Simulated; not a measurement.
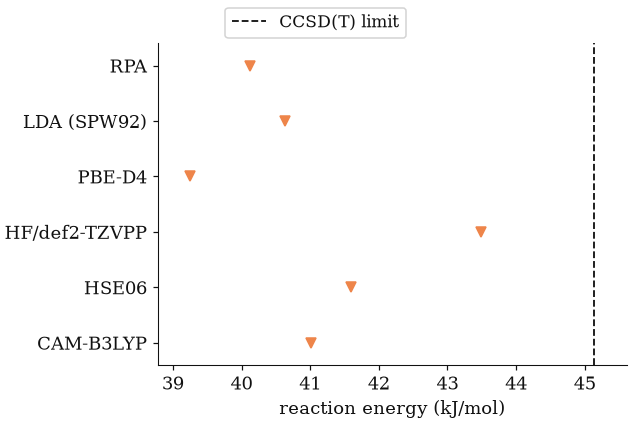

Electronic reaction energy of C₃H₇Br (CC(C)Br) + BSiNH₆ (BN[SiH3]) → CH₈BNSi (BN(C)[SiH3]) + C₂H₅Br (CCBr) (SMILES in brackets) at several levels (functionals in def2-TZVPP unless a basis is named), isolated molecules at PBE0-D4 triple-zeta geometries, minima by their frequencies, no zero-point or thermal terms. The line is frozen-core CCSD(T) at the basis limit (MP2 extrapolated from triple and quadruple zeta, plus CCSD(T) less MP2 in a smaller set). RPA holds a correlation term that converges slowly with the basis, so part of the distance to the limit is basis error. No dispersion term is added to HSE06 and CAM-B3LYP.

Question: What range do the values span, the line included?

Answer: From 39.2 kJ/mol (PBE-D4) to 45.1 kJ/mol (CCSD(T) limit).

Question: Give the values.

Answer:
```tsv
level	kJ/mol	less CCSD(T) limit
RPA	40.1	−5.0
LDA (SPW92)	40.6	−4.5
PBE-D4	39.2	−5.9
HF/def2-TZVPP	43.5	−1.7
HSE06	41.6	−3.5
CAM-B3LYP	41.0	−4.1
CCSD(T) limit	45.1	0.0
```

Known limits of this run: no scalar relativity up to krypton; outer-core shells are correlated without core-valence functions, which makes the correlated values less sure.
